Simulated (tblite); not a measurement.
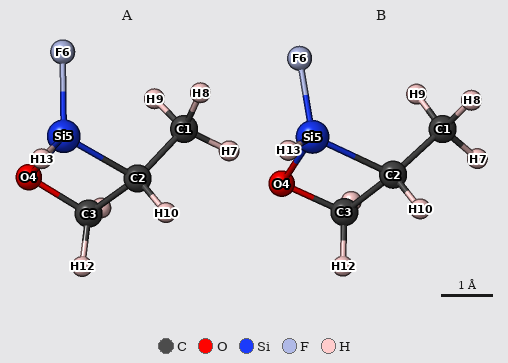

Two geometries of C3H7FOSi, drawn at one scale. One is the start of a relaxation, the other its converged end. The picture is a ball-and-stick view, seen at a tilt.

All numbers below come from GFN2-xTB geometry optimisation, gas phase (tblite 0.8.0). 

Q: Which of the two is the end point?

A: Structure B is the relaxed one. The atom that moves furthest after the best rigid fit is an H atom (0.38 Å). Largest moves by element: H 0.38 Å, F 0.37 Å, O 0.22 Å, Si 0.11 Å, C 0.10 Å. Near-neighbour distances that change, for instance: F–Si 1.690 → 1.608 Å, O–Si 1.718 → 1.642 Å, C–Si 1.842 → 1.911 Å, C–C 1.496 → 1.537 Å. Bond angles that change, for instance: C–C–Si 111.5° → 118.9°, F–Si–H 113.1° → 106.3°, C–Si–H 117.1° → 123.3°. Over 60 geometry steps the energy falls by 10.8 kcal/mol.

The GFN2-xTB geometry optimisation behind this (13 atoms in its input) took 0.15 s of wall time on one thread of AMD EPYC 9R45, with a peak memory of 0.18 GiB. The host was shared with other jobs.
